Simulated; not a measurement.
**GeS (puckered monolayer (GeS type)): G0W0 under other settings**

Aim: change settings of a G0W0 run on GeS (puckered monolayer (GeS type)) and see what moves.

Method: G0W0 on LDA, plane waves, PAW.

**1. Starting point**

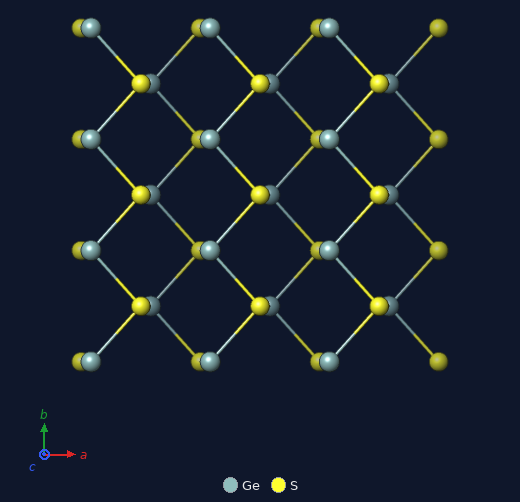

The cell as given, from above (germanium teal, sulfur yellow). 3×3×1 cells are drawn. Some periodic images of atoms are drawn too.

The cell holds 4 atoms: 2 Ge and 2 S. Cell: a = 3.970 Å, b = 3.705 Å, c = 28.000 Å, α = 90.0°, β = 90.0°, γ = 90.0°. Vacuum lies along c.

The structure was relaxed with LDA. The runs that relaxed it are not among those shown. The default PAW set here is soft_2. Its files were made with PBE. The Coulomb interaction is cut off across the vacuum.

**2. The base run: 6×6×1 mesh, 501 empty bands, screening to 66 eV**

Now the one-shot GW correction: screening in the RPA, then the self-energy of the levels asked for.

Contents of input.yaml:

```yaml
crystal:
  lattice:
    - [3.9697421728, 0.0, 0.0]
    - [0.0, 3.7053960299, 0.0]
    - [0.0, 0.0, 28.0]
  atoms:
    - { symbol: Ge, position: [0.0914255249, 0.0, 0.5428873897] }
    - { symbol: S, position: [0.5085744751, 0.5, 0.5407494263] }
    - { symbol: Ge, position: [0.5914255249, 0.5, 0.4571126103] }
    - { symbol: S, position: [0.0085744751, 0.0, 0.4592505737] }
  periodic: [true, true, false]
kpoints:
  mp_grid: { grid: [6, 6, 1] }
hamiltonian:
  xc: lda
scf:
  occupations: { method: fixed }
gw:
  n_empty_bands: 501
  ecut_chi: 66.0
  qp_bands: [v2, c2]
  qp_kpoints: band_edges
  screening: { model: contour_deformation }
```

Launch:

```console
$ dft run input.yaml --threads 3 --pin off --max-ram 92160MiB --backend cuda --events-out ev --progress --plain --runs-dir out --devices 1 --max-vram 13GiB  # rebuilt from the run's record
```

Numbers of over 12 decimals in the logs are rounded to 6 here.

What it wrote:

```text
GPUs: using 1 of 1 available (devices: 1).
Engine: dft, x86_64-unknown-linux-gnu
Pseudopotentials: kind: paw
Pseudopotential: Ge, paw, valence charge 14, recommended cutoff 420 eV (normal), Ge.paw
Pseudopotential: S, paw, valence charge 6, recommended cutoff 420 eV (normal), S.paw
Functional definition: SPW92
  exchange = slater_x
  correlation = pw_c
device memory: the entry about to start is reckoned to put 2.0 GiB on a device that reports 47.0 GiB free (of which the cap on the GPU budget leaves the run 13.0 GiB)
GPU FFT provider: cuFFT
GPU libraries: cuBLAS 13.8.2, cuFFT 12.4.0, cuSOLVER 12.3.4
Crystal: 4 atoms, lattice volume = 411.865 Å³
Basis set: ecut = 420 eV, 8021 PW (Γ)
Bands: 24, of which v1, the nominal top of the filled ones, is band 20 counted from 1 (19 counted from 0)
Symmetry: 4 space group operations
Space group: Pmn21 (ITA 31), of the structure as read, at distance tolerance 7.4e-5 Å
k-points: 16 of 36 (time reversal used)
Non-local potential: Ge, projectors of the file, l = 0: 2, l = 1: 2, l = 2: 3, l = 3: 1
Non-local potential: S, projectors of the file, l = 0: 2, l = 1: 2, l = 2: 2
PAW form: soft (Blöchl's): semilocal exchange-correlation on the pseudo side does not see the compensation charge
PAW frozen core: Ge, regenerated for the run's functional, and the local potential with it (the file was generated under x = pbe(κ = 0.804, μ = 0.219515), c = pbe(β = 0.066725))
PAW frozen core: S, regenerated for the run's functional, and the local potential with it (the file was generated under x = pbe(κ = 0.804, μ = 0.219515), c = pbe(β = 0.066725))
PAW one-centre angular grid: Ge, 590 points (default); XC on 64 Gauss nodes
PAW one-centre angular grid: S, 110 points (default); XC on 64 Gauss nodes
Initial density: superposition of atomic densities (neutral atoms: chi_scale 0, normalization atom), corrected by the library's trained network
Initial wavefunctions: pseudopotential atomic-orbital guess
GPU buffer pool allocated for 129600 grid points (all kernels)
GPU transforms: local potential and band sums: pruned to the plane-wave sphere, on 27×25×192
Functional: x = slater, c = lda
SCF iter   1: F=—  HF=-10171.246321 eV  |F-HF|=—  |Δ(HF+E_count)|=         —  Δρ=2.85e-3  dr2=6.47e-2  ethr=1.77e-3  ⟨swp⟩=6.6  Hψ=1865  notcnv=0  defer=24
preconditioner: auto → Resta (q_TF=auto, 1.850 Å⁻¹)  ε∞=1.9  [insulator: Δε(μ)=1.502 eV  Ē_g=8.873 eV  n_scr=48 (ndim 8)  ℏωp=8.2 eV  f_vac=0.764  ε∞_Penn≈1.9  vacuum switching on, ρ_ref=5.7e-3 e/Å³]
SCF iter   2: F=—  HF=-10171.227784 eV  |F-HF|=—  |Δ(HF+E_count)|=   1.85e-2  Δρ=1.15e-3  dr2=4.88e-3  ethr=1.62e-4  ⟨swp⟩=3.9  Hψ=859  notcnv=0  defer=32
[...]
E_xc         = -342.583369
  E_vxc        = -304.908464  (∫ρ·V_xc dr)
  E_paw        = -5009.875352  (= ΣΔE_a)
  E_vpaw       = -625.804938  (= ΣTr[D̂ρ^β])
  E_aug_tail   = 0.000589  (compensation charges beyond the density's cutoff)
  E_ewald      = 24224.808209
  E_core_change = 4.123048  (= ΣΔE_core)
  E_smearing   = -0.000000  (= −TS)
  E_closure    = -0.000000  (closes the sum)
  Σ components = -10171.227277   (vs F -10171.227277, Δ=0.00e0)
--- Band table (eV; the first three rows and the last of 16) ---
  k-point 0: bands = [... 16 lower, -8.5756, -6.9974, -6.9648, -5.2861, -3.3056, -2.0605, -0.9302, -0.5486]
  k-point 1: bands = [... 16 lower, -8.3281, -7.0640, -6.2148, -5.4137, -3.1825, -1.7076, -1.2394, -1.0603]
  k-point 2: bands = [... 16 lower, -7.7583, -6.9349, -5.8446, -5.3424, -3.2581, -2.6113, -2.5018, -1.6872]
  k-point 15: bands = [... 16 lower, -9.0569, -9.0569, -6.7778, -6.7778, -1.2560, -1.2560, 0.5802, 0.5802]
--- G₀W₀: contour deformation, 6 samples at zero and on the imaginary axis and 1 off it, 36 q-points, 501 empty bands' worth ---
  eigenvalues of the whole cell's RPA ε∞ on this k-mesh (on a slab, of 1 + 4πα/V) = 1.1652, 3.9720, 4.2122; static W/v taken at q = 0 is 0.467722
  bands read: the sum over 521 bands ends inside a degenerate multiplet in 7 slots, whose members it reads at an even weight; the widest, k=3: bands 521 to 522 (counted from 1) at 1/2 each
  gw.qp_kpoints: band_edges: 10 of 16 stored k-points solved, in 1 pass; an edge of the gap read off the rows below is read off those points alone
    valence top: of the k-points left out ik 13 came nearest to being solved in a further pass, in band 20 (counted from 1, as in the quasiparticle table): it holds the edge there only if its correction is more favourable than any solved in that band by at least 0.861 eV; those differ by 0.192 eV
    conduction bottom: of the k-points left out ik 7 came nearest to being solved in a further pass, in band 21 (counted from 1, as in the quasiparticle table): it holds the edge there only if its correction is more favourable than any solved in that band by at least 0.577 eV; those differ by 0.174 eV
    ik  band        ε_KS         Σx   Σc(E_QP)       V_xc       Z   E_QP_lin       E_QP  E_QP is
     0    19     -6.9648   -17.7634     2.2601   -15.2711  0.6991    -7.1987    -7.1970  root
     0    20     -5.2861   -17.3402     1.6143   -15.5409  0.7139    -5.4719    -5.4710  root
     0    21     -3.3056    -6.1898    -3.2266    -9.9725  0.7505    -2.7394    -2.7495  root
     0    22     -2.0605    -6.7623    -3.9876   -11.3463  0.7422    -1.4521    -1.4641  root
     1    19     -6.2148   -16.6857     1.5707   -14.9481  0.7082    -6.3826    -6.3817  root
     1    20     -5.4137   -17.2638     1.6439   -15.4129  0.7124    -5.6219    -5.6207  root
     1    21     -3.1825    -6.0175    -3.3518    -9.9544  0.7501    -2.5860    -2.5976  root
     1    22     -1.7076    -8.9363    -4.0575   -13.7761  0.7189    -0.8992    -0.9253  root
[...]
12    19     -5.1927   -15.1189     0.4341   -14.6482  0.7290    -5.2293    -5.2293  root
    12    20     -5.1927   -15.1189     0.4341   -14.6482  0.7290    -5.2293    -5.2293  root
    12    21     -2.8320   -10.2944    -3.0851   -14.0746  0.7352    -2.1220    -2.1368  root
    12    22     -2.8320   -10.2944    -3.0851   -14.0746  0.7352    -2.1220    -2.1368  root
[key lines of the parts left out:]
SCF converged after 8 iterations
Free energy (F): -10171.227277 eV
Fermi energy:    -4.816026 eV
```

It took 83 s on 1 × NVIDIA H100 80GB HBM3 (shared by 6 runs) with 3 threads of AMD EPYC 7R13 (Zen 3), shared host; peak memory 3 GiB; 2.6 min of CPU time.

Numbers from this step:

```yaml
bands_summed: 521
plane_waves_in_the_screening_matrix: 533
q_points_in_the_mesh: 36
g0w0_gap_on_the_mesh: 2.081 eV
k_of_the_valence_top: 0.3333, 0, 0
k_of_the_conduction_bottom: 0, 0, 0
starting_gap_on_the_mesh: 1.510 eV
z_at_the_valence_top: 0.7263
z_at_the_conduction_bottom: 0.7505
least_direct_g0w0_gap_on_the_computed_points: 2.409 eV
```

The gap on the mesh goes from 1.51 eV to 2.08 eV, a correction of +0.57 eV. Between the two edge states, bare exchange in place of the xc potential would open the gap by 4.56 eV, and correlation takes back 3.99 eV.

**3. Variant: frequency model**

input.yaml, as its differences from that of step 2:

```diff
@@ -22,2 +22,2 @@
   qp_kpoints: band_edges
-  screening: { model: contour_deformation }
+  screening: { model: godby_needs }
```

What it wrote:

```text
GPUs: using 1 of 1 available (devices: 1).
[...]
GPU FFT provider: cuFFT
GPU libraries: cuBLAS 13.8.2, cuFFT 12.4.0, cuSOLVER 12.3.4
Crystal: 4 atoms, lattice volume = 411.865 Å³
Basis set: ecut = 420 eV, 8021 PW (Γ)
Bands: 24, of which v1, the nominal top of the filled ones, is band 20 counted from 1 (19 counted from 0)
[... 1 set-up line as in the run before ...]
[...]
k-points: 16 of 36 (time reversal used)
[...]
GPU buffer pool allocated for 129600 grid points (all kernels)
[...]
SCF iter   1: F=—  HF=-10171.246321 eV  |F-HF|=—  |Δ(HF+E_count)|=         —  Δρ=2.85e-3  dr2=6.47e-2  ethr=1.77e-3  ⟨swp⟩=6.6  Hψ=1865  notcnv=0  defer=24
[...]
SCF iter   8: F=-10171.227277 eV  HF=-10171.227277 eV  |F-HF|=4.31e-9  |Δ(HF+E_count)|=   1.31e-7  Δρ=1.06e-6  dr2=5.34e-9  ethr=2.50e-10  ⟨swp⟩=11.2  Hψ=1676  notcnv=0
SCF 1 converged in 8 iterations: F = -10171.227277 eV  dr2 = 5.34e-9
[...]
NSCF: frozen V_eff on 16 k-points, pencils in batches of 32, up to order 96
[...]
NSCF: frozen V_eff on 16 k-points
G₀W₀ screening: q 1/16
[... further progress lines ...]
SCF converged after 8 iterations
Free energy (F): -10171.227277 eV
[...]
Internal energy: -10171.227277 eV  (E = F + TS)
E sigma→0 (E₀):  -10171.227277 eV
Fermi energy:    -4.816026 eV
[...]
--- Band table (eV; the first three rows and the last of 16) ---
  k-point 0: bands = [... 16 lower, -8.5756, -6.9974, -6.9648, -5.2861, -3.3056, -2.0605, -0.9302, -0.5486]
  k-point 1: bands = [... 16 lower, -8.3281, -7.0640, -6.2148, -5.4137, -3.1825, -1.7076, -1.2394, -1.0603]
  k-point 2: bands = [... 16 lower, -7.7583, -6.9349, -5.8446, -5.3424, -3.2581, -2.6113, -2.5018, -1.6872]
  k-point 15: bands = [... 16 lower, -9.0569, -9.0569, -6.7778, -6.7778, -1.2560, -1.2560, 0.5802, 0.5802]
--- G₀W₀: ω_p = 29.1917 eV, 36 q-points, 501 empty bands' worth ---
[...]
GN-PPA: 3839386/9072609 pairs with Re ω̃² < 0 across q-mesh
[...]
0    19     -6.9648   -17.7634     2.2205   -15.2711  0.7476    -7.2373    -7.2366  root
     0    20     -5.2861   -17.3402     1.5986   -15.5409  0.7554    -5.4871    -5.4867  root
     0    21     -3.3056    -6.1898    -3.2268    -9.9725  0.7922    -2.7462    -2.7496  root
     0    22     -2.0605    -6.7623    -3.9997   -11.3463  0.7811    -1.4723    -1.4762  root
     1    19     -6.2148   -16.6857     1.5296   -14.9481  0.7551    -6.4233    -6.4228  root
     1    20     -5.4137   -17.2638     1.6215   -15.4129  0.7551    -5.6436    -5.6431  root
     1    21     -3.1825    -6.0175    -3.3504    -9.9544  0.7917    -2.5922    -2.5961  root
     1    22     -1.7076    -8.9363    -3.9959   -13.7761  0.7671    -0.8538    -0.8635  root
[...]
12    19     -5.1927   -15.1189     0.4063   -14.6482  0.7672    -5.2572    -5.2571  root
    12    20     -5.1927   -15.1189     0.4063   -14.6482  0.7672    -5.2572    -5.2571  root
    12    21     -2.8320   -10.2944    -3.0633   -14.0746  0.7723    -2.1101    -2.1150  root
    12    22     -2.8320   -10.2944    -3.0633   -14.0746  0.7723    -2.1101    -2.1150  root
```

Run time: 62 s. Hardware: 1 × NVIDIA H100 80GB HBM3 (shared by 6 runs) with 3 threads; peak memory 3.2 GiB; 2.2 min of CPU time.

The G0W0 gap on the mesh is 2.090 eV.

Against the base:

```tsv
setting	base	variant
frequency model	contour deformation	plasmon pole
```

```tsv
quantity	variant	base
starting gap on the mesh	1.510	1.510
G0W0 gap on the mesh	2.090	2.081
least direct G0W0 gap on the computed points	2.425	2.409
Z at the valence top	0.762	0.726
Z at the conduction bottom	0.792	0.751
```

**4. What came out**

```json
{"base": "2.08 eV, 83 s", "frequency model": "2.09 eV, 62 s"}
```

In words: Frequency model: the gap moves by +0.01 eV. All runs here use a coarse mesh and modest cutoffs; they test settings and are not final values. The mesh in the plane is coarse for a sheet; gap and any exciton binding can still move on denser ones. The many-body steps are scalar-relativistic: spin-orbit coupling is not in them.

[Paths, hosts, dates, memory and timing lines, banners, echoed tables and standing remarks are left out of the program output.]

[Logs are printed without paths, hosts, clocks, repeated set-up lines and the standing remarks that a program may print on its own settings, such as how far it seeks lower states.]

[Runs of the session that timed out or met a known fault of the program may be left out.]

[Cells called generated may have been cut or substituted from an entry of the Crystallography Open Database or the Materials Project.]

[Hosts, paths, dates, database ids (printed as entryN), source tags and the programs' standing remarks are cut or masked in the printed files.]
